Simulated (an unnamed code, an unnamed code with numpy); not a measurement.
# LuP (invented, zincblende type): hot electrons and the phonons, part 2 of 3

Aim: follow the phonons of LuP (invented, zincblende type) as the electron temperature rises. The cell was relaxed beforehand at this level; its volume lies 32.2 % under that of the starting entry.

unnamed code; DFT LDA, scalar-relativistic, plane waves, PAW.

So far. Step 3 (Self-consistent run, smearing width 0.05 eV, width 0.05 …): At this level the gap is 1.45 eV on the k-mesh of the self-consistent run, which can miss the band edges. The relaxed cell has a = 6.027 Å (conventional setting).

**4. Phonons, smearing width 0.05 eV, width 0.05 eV**

Phonons follow from the second derivative of the energy, found here by linear response.

The input, input.yaml:

```yaml
crystal:
  lattice:
    - [0.0, 3.0133163476, 3.0133163476]
    - [3.0133163476, 0.0, 3.0133163476]
    - [3.0133163476, 3.0133163476, 0.0]
  atoms:
    - { symbol: Lu, position: [0.0, 0.0, 0.0] }
    - { symbol: P, position: [0.75, 0.75, 0.75] }
kpoints:
  mp_grid: { grid: [10, 10, 10] }
hamiltonian:
  xc: lda
scf:
  occupations: { method: fermi_dirac, width: 0.05 }
  n_extra_bands: 8
output:
  eigenvalues: true
phonons:
  method: dfpt
  qmesh: [2, 2, 2]
  temperatures: { t_max: 1000, t_step: 50 }
  qpath:
    path:
      - [[0.0, 0.0, 0.0], [-0.5, -0.5, 0.0], [-0.375, -0.375, 0.25]]
      - [[-0.375, 0.0, 0.375], [0.0, 0.0, 0.0], [0.0, 0.0, 0.5], [-0.5, -0.25, 0.25], [-0.5, -0.5, 0.0]]
    npoints: 10
```

Run with:

```console
dft run input.yaml --threads 4 --pin off --max-ram 8192MiB --backend cpu --events-out ev --progress --plain --runs-dir out
```

Numbers of over 12 decimals in the logs are rounded to 6 here.

What it wrote:

```text
Warning: phonons: the dynamical matrix that this run interpolates holds no multipole term above the dipole-dipole one, and a site of this crystal is no centre of inversion, so its interpolated transverse optical and acoustic branches and sound speeds can stay off near Gamma, and the density of states and the thermodynamics with them. What a run solves at a wave vector of phonons.qpoints, Gamma apart, where the deck admits one, is free of this, and under fd what a larger phonons.supercell samples
[...]
Crystal: 2 atoms, lattice volume = 54.722 Å³
Basis set: ecut = 420 eV, 1067 PW (Γ), exchange–correlation on 60×60×60 points (8 copies of the dense FFT grid, shifted against one another)
Bands: 23, of which v1, the nominal top of the filled ones, is band 15 counted from 1 (14 counted from 0)
Symmetry: 24 space group operations
k-points: 47 of 1000 (time reversal used)
[...]
SCF iter   1: F=—  HF=-15220.861325 eV  |F-HF|=—  |Δ(HF+E_count)|=         —  Δρ=4.17e-3  dr2=8.35e-3  ethr=1.77e-3  ⟨swp⟩=6.1  Hψ=6287  notcnv=0  defer=35
[...]
SCF iter   9: F=-15220.858263 eV  HF=-15220.858263 eV  |F-HF|=3.64e-12  |Δ(HF+E_count)|=  3.64e-12  Δρ=1.25e-7  dr2=3.04e-12  ethr=1.00e-12  ⟨swp⟩=14.3  Hψ=7797  notcnv=0
SCF 1 converged in 9 iterations: F = -15220.858263 eV  dr2 = 3.04e-12
[...]
SCF iter   1: F=—  HF=-15220.858263 eV  |F-HF|=—  |Δ(HF+E_count)|=         —  Δρ=7.17e-7  dr2=1.00e-10  ethr=2.32e-8  ⟨swp⟩=5.0  Hψ=10809  notcnv=0
eigensolver tolerance schedule: the retry pair's looser diagonalisation over-reported the residual by 69449.83 of it (diagonalisation noise at 1.08 of the residual, at the tolerance the schedule requests for it); recorded, not acted on — ethr = c·dr2/N_el stays at c = 1.0e-1
[...]
SCF iter   2: F=—  HF=-15220.858263 eV  |F-HF|=—  |Δ(HF+E_count)|=   3.62e-8  Δρ=5.02e-7  dr2=9.10e-11  ethr=1.00e-12  ⟨swp⟩=4.8  Hψ=3511  notcnv=0
[...]
SCF iter   4: F=-15220.858263 eV  HF=-15220.858263 eV  |F-HF|=1.82e-12  |Δ(HF+E_count)|=  1.82e-12  Δρ=2.01e-7  dr2=4.71e-12  ethr=1.00e-12  ⟨swp⟩=6.3  Hψ=4536  notcnv=0
SCF 2 converged in 4 iterations: F = -15220.858263 eV  dr2 = 4.71e-12
k-points: 171 of 1000 (irreducible under 4 space group operations, time reversal used)
[...]
SCF iter   3: F=-15220.858263 eV  HF=-15220.858263 eV  |F-HF|=2.18e-11  |Δ(HF+E_count)|=  6.18e-11  Δρ=3.71e-7  dr2=3.77e-11  ethr=1.00e-12  ⟨swp⟩=2.3  Hψ=12293  notcnv=0
SCF 3 converged in 3 iterations: F = -15220.858263 eV  dr2 = 3.77e-11
NSCF: frozen V_eff on 2 k-points
DFPT response loops at Γ: preconditioner auto → none (the input reference at scf.mixing.eps_inf says where Resta's filter doesn't serve); β = 0.50; Broyden in place of MSR1
── the response to a field inside a basis, on 10×10×10 k-points: an SCF that follows is theirs, and a resumed run solves both again ──
Bands: 16, of which v1, the nominal top of the filled ones, is band 15 counted from 1 (14 counted from 0)
k-points: 110 of 1000 (irreducible under 6 space group operations, time reversal used)
[...]
Eigensolver: Dense (110 Hₖ)
SCF iter   1: F=—  HF=-15220.856584 eV  |F-HF|=—  |Δ(HF+E_count)|=         —  Δρ=8.31e-5  dr2=6.83e-7  ethr=1.00e-1
[...]
SCF iter   4: F=-15220.856583 eV  HF=-15220.856583 eV  |F-HF|=8.03e-9  |Δ(HF+E_count)|=   1.45e-8  Δρ=1.25e-5  dr2=1.57e-8  ethr=2.78e-10
SCF 1 converged in 4 iterations: F = -15220.856583 eV  dr2 = 1.57e-8
[...]
WARN: eigensolver did not converge in 4 slots of this pass, the one above among them; of largest residual over every band (k=24): 1 band(s) unlocked (lowest unlocked band 22, counted from 0; max residual 2.52e-4 eV among the unlocked bands, 2.52e-4 eV over every band); of lowest unlocked band (k=7): band 22
[...]
DFPT response loops at q = (0, 0, -0.5) (fractional): preconditioner auto → Resta (q_TF=auto, 2.468 Å⁻¹)  ε∞=6.4 (no band partly filled); β = 1.00, the filter's whole step (`scf.mixing.beta` (0.50) is not read by the response loops at its default; to damp them type it under 1.00, their step now; it binds the ground state too); Broyden in place of MSR1
[...]
SCF converged after 9 iterations
Free energy (F): -15220.858263 eV
[...]
Internal energy: -15220.858263 eV  (E = F + TS)
E sigma→0 (E₀):  -15220.858263 eV
Entropy (-TS):   -0.000000 eV (-0.000 meV/atom)
Fermi energy:    8.320651 eV
[...]
--- Band table (eV; the first three rows and the last of 47) ---
  k-point 0: bands = [... 11 lower, 3.8504, 6.7152, 6.7152, 6.7152, 10.6703, 11.2789, 11.2789, 15.2328, ... 4 higher]
  k-point 1: bands = [... 11 lower, 3.8505, 6.4774, 6.7569, 6.7569, 11.0870, 11.1950, 11.1950, 14.9110, ... 4 higher]
  k-point 2: bands = [... 11 lower, 3.8507, 6.0063, 6.8571, 6.8571, 11.0825, 11.0825, 11.9557, 14.0937, ... 4 higher]
  k-point 46: bands = [... 11 lower, 3.8597, 5.6438, 6.3871, 7.4836, 9.1657, 11.0946, 12.1847, 12.9151, ... 4 higher]
--- Phonons (Γ-DFPT): 2 representative perturbations + reference (Σ response iterations 6) ---
  ASR residual: 1.012e-4 → 0.000e0 eV/Å²; symmetrization residual: 8.191e-7 eV/Å²
  ASR residual per site (eV/Å²): 1.01e-4 5.53e-6
  Γ frequencies (cm⁻¹): 0.00 0.00 0.00 287.42 287.42 287.42
  Unit cell's response to a homogeneous field: 3 representative field directions (Σ response iterations 18)
  ε∞ (high-frequency dielectric tensor):
        7.462540     0.000000    -0.000000
        0.000000     7.462540     0.000000
       -0.000000     0.000000     7.462540
  ε⁰ (static dielectric tensor): not given — the deck does not say what the cell's rigid motions are, and on a molecule in a box or a wire the rigid rotations would enter the sum over the modes at Γ. For a crystal or a slab, whose only rigid motions are the translations, set phonons.rigid_motions: translations.
  Born effective charges Z* (e; rows j = field, columns β = displacement):
    site 0:
         2.72121    0.00000   -0.00000
        -0.00000    2.72121    0.00000
         0.00000    0.00000    2.72121
    site 1:
        -2.72121   -0.00000    0.00000
         0.00000   -2.72121   -0.00000
        -0.00000   -0.00000   -2.72121
  Z* charge neutrality: 3.506e-4 e pre-enforcement
  solved inside a basis spanned on the 10×10×10 k-mesh, on 10×10×10 k-points, its susceptibility summed on 14×14×14: ε∞ is read to err by 1.9e-2, Z* by 2.6e-2 e; Z* is corrected for what the basis lacks
  optical modes at Γ without the LO–TO term, one row a degenerate level:
      ω (cm⁻¹)  modes    IR ((D/Å)²/amu)
        287.42      3            19.4761
  optical modes at Γ + LO–TO along q̂ = [1.0000, 0.0000, 0.0000]:
      ω (cm⁻¹)  modes    IR ((D/Å)²/amu)
        287.42      2            12.9840
        341.34      1             6.4920
  optical modes at Γ + LO–TO along q̂ = [0.0000, 1.0000, 0.0000]:
      ω (cm⁻¹)  modes    IR ((D/Å)²/amu)
        287.42      2            12.9840
        341.34      1             6.4920
  optical modes at Γ + LO–TO along q̂ = [0.0000, 0.0000, 1.0000]:
      ω (cm⁻¹)  modes    IR ((D/Å)²/amu)
        287.42      2            12.9840
        341.34      1             6.4920
--- Phonons (arbitrary-q DFPT): 3 irreducible q on the 2×2×2 mesh ---
  q = [0.0000, 0.0000, 0.0000] (star 1, of the zone-centre solve; hermiticity 2.05e-7, symmetrization 1.06e-12): -0.00 0.00 0.00 287.42 287.42 287.42
  q = [0.0000, 0.0000, -0.5000] (star 4, 2 solved perturbations on 282 of 1000 k-point pairs; hermiticity 3.92e-8, symmetrization 4.93e-12): 33.65 33.65 128.49 276.86 276.86 303.13
  q = [0.0000, -0.5000, -0.5000] (star 3, 4 solved perturbations in 546 linear systems a pass and spin channel, the states on 171 of 1000 k-point pairs; hermiticity 1.85e-7, symmetrization 4.18e-13): 56.93 56.93 139.83 267.63 267.63 299.12
  sum rule: each row above includes the acoustic sum rule's correction from the zone centre's row sums; it moved no ω² by more than (0.40 cm⁻¹)²
  mesh force constants: q→R imaginary residual 4.88e-17; ASR residual 1.012e-4 → 0.000e0 eV/Å²; symmetrization residual 7.105e-15 eV/Å²
  interpolated dispersion: 63 rows × 6 modes
  density of states and harmonic sums: on the 18×18×18 q-mesh, interpolated from the force constants of a 2×2×2 supercell (with the dipole–dipole term)
  largest difference from the sums on the solved wave vectors: F 6.77e-2 eV, S 1.00e-4 and C_V 3.22e-5 eV/K
  zero-point energy: 0.066519 eV/cell   skipped modes (ω ≤ 0): 3   left out of the sums: 8.57e-5 of the cell's modes: C_V's classical limit lies that fraction below 3 k_B per atom; for a crystal, a wire or a layer, F and S can be off by more, and a phonons.interpolated_qmesh denser along its periods is the remedy for the sampling
```

The job ended after 60 s (4 threads of Arm Neoverse V2, shared host; peak memory 1.1 GiB).

Numbers from this step:

| Item | Value |
| --- | --- |
| Γ frequencies | 0, 0, 0, 287.4, 287.4, 287.4 cm⁻¹ (negative: imaginary), no LO-TO term |
| ε static absent | rigid_motions_undeclared |
| lowest on path | 0 cm⁻¹ |
| zero point energy | 0.06652 eV/cell |
| point group | -43m |
| unstable on mesh | no |
| share imaginary | 0 |
| highest frequency | 340.1 cm⁻¹ |
| mean frequency | 178.8 cm⁻¹ |
| phonon gap | 139.2, 267.8 cm⁻¹, widest gap in the spectrum |
| Debye temperature moment2 | 390 K, from the second moment of the spectrum |
| log mean frequency | 134.9 cm⁻¹ |

LO-TO term included. Phonon branches along the path, in cm⁻¹:

| point | branch 1 | branch 2 | branch 3 | branch 4 | branch 5 | branch 6 |
| --- | --- | --- | --- | --- | --- | --- |
| Γ | 0 | 0 | 0 | 287 | 287 | 341 |
| X | 57 | 57 | 140 | 268 | 268 | 299 |
| U | 51 | 80 | 129 | 270 | 274 | 292 |
| jump to K | 51 | 80 | 129 | 270 | 274 | 292 |
| Γ | 0 | 0 | 0 | 287 | 287 | 341 |
| L | 34 | 34 | 128 | 277 | 277 | 303 |
| W | 68 | 75 | 127 | 272 | 274 | 289 |
| X | 57 | 57 | 140 | 268 | 268 | 299 |

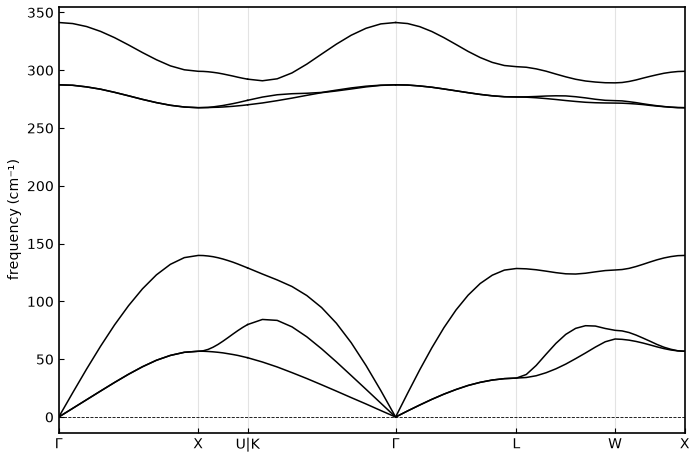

Phonon branches along the path.

The phonon density of states has structure finer than the step of the table below, so its rows give means over 20 cm⁻¹, whole bins alone (the curve runs from 2.5 to 342 cm⁻¹). Peaks (cm⁻¹: height): 52.5: 0.0457, 122.5: 0.0570, 277.5: 0.185, 292.5: 0.0485.

Tetrahedra on 18 18 18, mean over bins of 5 cm⁻¹. Table of phonon density of states by wavenumber; means over each step:

| wavenumber (cm⁻¹) | phonon density of states (1/cm⁻¹/cell) |
| --- | --- |
| 20 | 0.00985 |
| 40 | 0.0392 |
| 60 | 0.0360 |
| 80 | 0.0197 |
| 100 | 0.00789 |
| 120 | 0.0314 |
| 140 | 0.00562 |
| 160 | 0 |
| 180 | 0 |
| 200 | 0 |
| 220 | 0 |
| 240 | 0 |
| 260 | 0.0121 |
| 280 | 0.0910 |
| 300 | 0.0345 |
| 320 | 0.0105 |

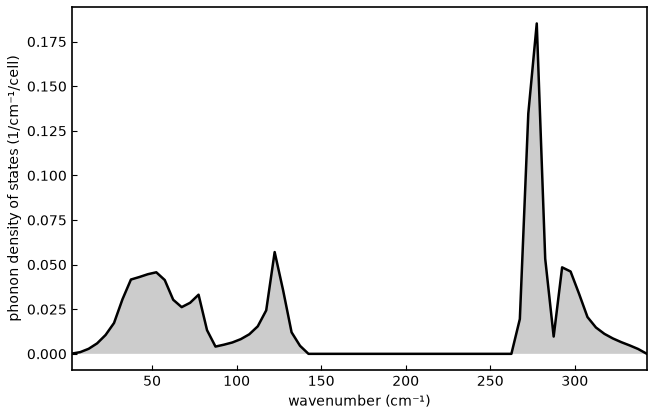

Phonon density of states, plotted against wavenumber.

**5. Self-consistent run, smearing width 0.3 eV, width 0.3 eV**

The geometry of step 3 again, with the smearing width changed.

input.yaml, the sections that differ from step 4:

```yaml
scf:
  occupations: { method: fermi_dirac, width: 0.3 }
  n_extra_bands: 8
output:
  forces: true
  stress: true
  eigenvalues: true
  populations: true
# crystal, kpoints, hamiltonian: as in step 4
# phonons: removed
```

What it wrote:

```text
[...]
Crystal: 2 atoms, lattice volume = 54.722 Å³
Basis set: ecut = 420 eV, 1067 PW (Γ)
Bands: 23, of which v1, the nominal top of the filled ones, is band 15 counted from 1 (14 counted from 0)
Symmetry: 24 space group operations
[...]
k-points: 47 of 1000 (time reversal used)
[...]
k-point 2: bands = [... 11 lower, 3.8550, 5.9905, 6.8384, 6.8384, 11.0816, 11.0816, 11.9437, 14.0893, ... 4 higher]
  k-point 46: bands = [... 11 lower, 3.8638, 5.6288, 6.3700, 7.4627, 9.1651, 11.0887, 12.1850, 12.9164, ... 4 higher]
--- Löwdin populations: 2 sites ---
  site symbol       q [e]
     0     Lu     24.4674
     1      P      5.4805
  spilling = 0.001739 (of n_electrons = 30.000000)
[key lines of the parts left out:]
SCF converged after 7 iterations
Free energy (F): -15220.883844 eV
Fermi energy:    8.476779 eV
P = ⅓ Tr σ = -0.0763 GPa (-0.763 kbar)
```

Run time: 1.7 s. Hardware: 4 threads; peak memory 0.46 GiB.

Against step 3 (now smearing width 0.3 eV and width 0.3 eV), the free energy moves by -12.8 meV an atom, the gap on the ground-state mesh goes from 1.45 to 1.47 eV and the pressure goes from 0.00 to -0.08 GPa.

**6. Phonons, smearing width 0.3 eV, width 0.3 eV**

The geometry of step 4 again, with the smearing width changed.

input.yaml, the sections that differ from step 5:

```yaml
output:
  eigenvalues: true
phonons:
  method: dfpt
  qmesh: [2, 2, 2]
  temperatures: { t_max: 1000, t_step: 50 }
  qpath:
    path:
      - [[0.0, 0.0, 0.0], [-0.5, -0.5, 0.0], [-0.375, -0.375, 0.25]]
      - [[-0.375, 0.0, 0.375], [0.0, 0.0, 0.0], [0.0, 0.0, 0.5], [-0.5, -0.25, 0.25], [-0.5, -0.5, 0.0]]
    npoints: 10
# crystal, kpoints, hamiltonian, scf: as in step 5
```

What it wrote:

```text
[...]
Crystal: 2 atoms, lattice volume = 54.722 Å³
Basis set: ecut = 420 eV, 1067 PW (Γ), exchange–correlation on 60×60×60 points (8 copies of the dense FFT grid, shifted against one another)
Bands: 23, of which v1, the nominal top of the filled ones, is band 15 counted from 1 (14 counted from 0)
Symmetry: 24 space group operations
k-points: 47 of 1000 (time reversal used)
[...]
optical modes at Γ + LO–TO along q̂ = [0.0000, 1.0000, 0.0000]:
      ω (cm⁻¹)  modes    IR ((D/Å)²/amu)
        286.91      2            12.9840
        340.92      1             6.4920
  optical modes at Γ + LO–TO along q̂ = [0.0000, 0.0000, 1.0000]:
      ω (cm⁻¹)  modes    IR ((D/Å)²/amu)
        286.91      2            12.9840
        340.92      1             6.4920
--- Phonons (arbitrary-q DFPT): 3 irreducible q on the 2×2×2 mesh ---
[...]
interpolated dispersion: 63 rows × 6 modes
[...]
[key lines of the parts left out:]
SCF converged after 9 iterations
Free energy (F): -15220.883844 eV
Fermi energy:    8.476761 eV
```

Run time: 66 s. Hardware: 4 threads; peak memory 1.2 GiB.

LO-TO term included. The phonon branches at the labelled points (cm⁻¹):

| point | branch 1 | branch 2 | branch 3 | branch 4 | branch 5 | branch 6 |
| --- | --- | --- | --- | --- | --- | --- |
| Γ | 0 | 0 | 0 | 287 | 287 | 341 |
| X | 54 | 54 | 134 | 268 | 268 | 298 |
| U | 49 | 76 | 125 | 270 | 273 | 291 |
| jump to K | 49 | 76 | 125 | 270 | 273 | 291 |
| Γ | 0 | 0 | 0 | 287 | 287 | 341 |
| L | 33 | 33 | 124 | 277 | 277 | 299 |
| W | 66 | 70 | 124 | 271 | 273 | 288 |
| X | 54 | 54 | 134 | 268 | 268 | 298 |

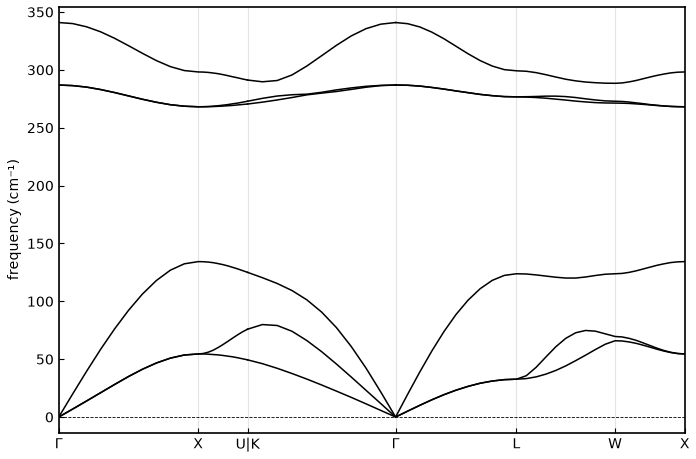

Phonon branches along the path.

Against step 4 (now smearing width 0.3 eV and width 0.3 eV), the free energy moves by -12.8 meV an atom, the gap on the ground-state mesh goes from 1.45 to 1.47 eV and the log mean frequency goes from 135 cm⁻¹ to 132 cm⁻¹.

**7. Self-consistent run, smearing width 0.7 eV, width 0.7 eV**

The geometry of step 5 again, with the smearing width changed.

input.yaml, the sections that differ from step 6:

```yaml
scf:
  occupations: { method: fermi_dirac, width: 0.7 }
  n_extra_bands: 8
output:
  forces: true
  stress: true
  eigenvalues: true
  populations: true
# crystal, kpoints, hamiltonian: as in step 6
# phonons: removed
```

What it wrote:

```text
[...]
Crystal: 2 atoms, lattice volume = 54.722 Å³
Basis set: ecut = 420 eV, 1067 PW (Γ)
Bands: 23, of which v1, the nominal top of the filled ones, is band 15 counted from 1 (14 counted from 0)
Symmetry: 24 space group operations
[...]
k-points: 47 of 1000 (time reversal used)
[...]
k-point 2: bands = [... 11 lower, 3.8443, 5.8982, 6.7286, 6.7286, 11.0884, 11.0884, 11.8774, 14.0728, ... 4 higher]
  k-point 46: bands = [... 11 lower, 3.8526, 5.5392, 6.2674, 7.3363, 9.1758, 11.0648, 12.2014, 12.9361, ... 4 higher]
--- Löwdin populations: 2 sites ---
  site symbol       q [e]
     0     Lu     24.5638
     1      P      5.3663
  spilling = 0.002331 (of n_electrons = 30.000000)
[key lines of the parts left out:]
SCF converged after 9 iterations
Free energy (F): -15221.401594 eV
Fermi energy:    8.635194 eV
P = ⅓ Tr σ = 0.3080 GPa (3.080 kbar)
```

Run time: 1.8 s. Hardware: 4 threads; peak memory 0.46 GiB.

Against step 5 (now smearing width 0.7 eV and width 0.7 eV), the free energy moves by -258.9 meV an atom, the gap on the ground-state mesh goes from 1.47 to 1.63 eV and the pressure goes from -0.08 to 0.31 GPa.

**8. Phonons, smearing width 0.7 eV, width 0.7 eV**

The geometry of step 6 again, with the smearing width changed.

input.yaml, the sections that differ from step 7:

```yaml
output:
  eigenvalues: true
phonons:
  method: dfpt
  qmesh: [2, 2, 2]
  temperatures: { t_max: 1000, t_step: 50 }
  qpath:
    path:
      - [[0.0, 0.0, 0.0], [-0.5, -0.5, 0.0], [-0.375, -0.375, 0.25]]
      - [[-0.375, 0.0, 0.375], [0.0, 0.0, 0.0], [0.0, 0.0, 0.5], [-0.5, -0.25, 0.25], [-0.5, -0.5, 0.0]]
    npoints: 10
# crystal, kpoints, hamiltonian, scf: as in step 7
```

What it wrote:

```text
[...]
Crystal: 2 atoms, lattice volume = 54.722 Å³
Basis set: ecut = 420 eV, 1067 PW (Γ), exchange–correlation on 60×60×60 points (8 copies of the dense FFT grid, shifted against one another)
Bands: 23, of which v1, the nominal top of the filled ones, is band 15 counted from 1 (14 counted from 0)
Symmetry: 24 space group operations
k-points: 47 of 1000 (time reversal used)
[...]
optical modes at Γ + LO–TO along q̂ = [0.0000, 1.0000, 0.0000]:
      ω (cm⁻¹)  modes    IR ((D/Å)²/amu)
        281.37      2            12.9840
        336.27      1             6.4920
  optical modes at Γ + LO–TO along q̂ = [0.0000, 0.0000, 1.0000]:
      ω (cm⁻¹)  modes    IR ((D/Å)²/amu)
        281.37      2            12.9840
        336.27      1             6.4920
--- Phonons (arbitrary-q DFPT): 3 irreducible q on the 2×2×2 mesh ---
[...]
interpolated dispersion: 63 rows × 6 modes
[...]
[key lines of the parts left out:]
SCF converged after 13 iterations
Free energy (F): -15221.401594 eV
Fermi energy:    8.635232 eV
```

Elapsed: 70 s, on 4 threads; peak memory 1.3 GiB; 4.4 min of CPU time.

LO-TO term included. Phonon branches along the path, in cm⁻¹:

| point | branch 1 | branch 2 | branch 3 | branch 4 | branch 5 | branch 6 |
| --- | --- | --- | --- | --- | --- | --- |
| Γ | 0 | 0 | 0 | 281 | 281 | 336 |
| X | 35 | 35 | 118 | 269 | 269 | 285 |
| U | 34 | 52 | 113 | 266 | 271 | 282 |
| jump to K | 34 | 52 | 113 | 266 | 271 | 282 |
| Γ | 0 | 0 | 0 | 281 | 281 | 336 |
| L | 24 | 24 | 105 | 275 | 275 | 281 |
| W | 43 | 50 | 113 | 264 | 270 | 282 |
| X | 35 | 35 | 118 | 269 | 269 | 285 |

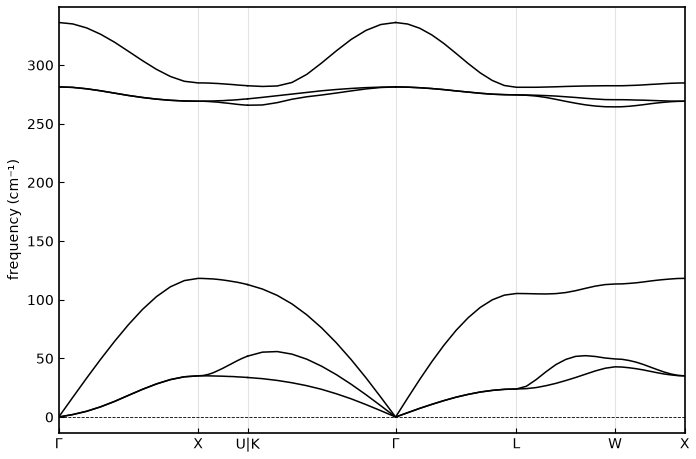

Phonon branches along the path.

Against step 6 (now smearing width 0.7 eV and width 0.7 eV), the free energy moves by -258.9 meV an atom, the gap on the ground-state mesh goes from 1.47 to 1.63 eV, the log mean frequency goes from 132 cm⁻¹ to 113 cm⁻¹ and the mean frequency goes from 177 cm⁻¹ to 167 cm⁻¹.

**9. The series**

This step: DFT LDA, scalar-relativistic, plane waves, PAW (unnamed code with numpy post-processing).

At the cell of the ground state; adiabatic phonons, no LO-TO term. Series, by row:

| Fermi-Dirac width x as an electron temperature (eV) | electron temperature (K) | pressure change (GPa) | gap between the band sets (eV) | Fermi level - valence top (eV) | largest force component (eV/Å) | highest Γ mode (cm⁻¹) | lowest optical Γ mode (cm⁻¹) | lowest mode off Γ (cm⁻¹) |
| --- | --- | --- | --- | --- | --- | --- | --- | --- |
| 0.05 | 580 | 0 | 1.448 | 0.7496 | 0 | 287.4 | 287.4 | 33.7 |
| 0.3 | 3481 | -0.075 | 1.472 | 0.9283 | 0 | 286.9 | 286.9 | 32.7 |
| 0.7 | 8123 | 0.31 | 1.627 | 1.223 | 0 | 281.4 | 281.4 | 23.9 |

The frequency by Fermi-Dirac width x as an electron temperature:

| Fermi-Dirac width x as an electron temperature (eV) | highest Γ mode (cm⁻¹) | lowest optical Γ mode (cm⁻¹) | lowest mode off Γ (cm⁻¹) |
| --- | --- | --- | --- |
| 0.050 | 287 | 287 | 33.7 |
| 0.300 | 287 | 287 | 32.7 |
| 0.700 | 281 | 281 | 23.9 |

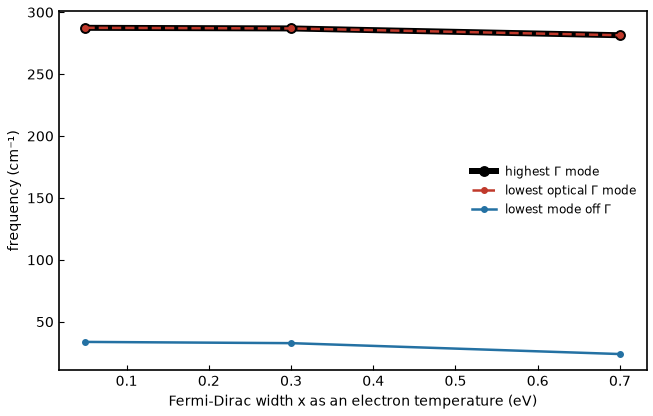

Frequency, plotted against Fermi-Dirac width x as an electron temperature.

[end of part 2 of 3]

[Launcher and loader lines and one remark on files are left out of these logs.]

[Logs are printed without paths, hosts, clocks, repeated set-up lines and the standing remarks that a program may print on its own settings, such as how far it seeks lower states.]

[Hosts, paths, dates, database ids (printed as entryN), source tags and the programs' standing remarks are cut or masked in the printed files.]
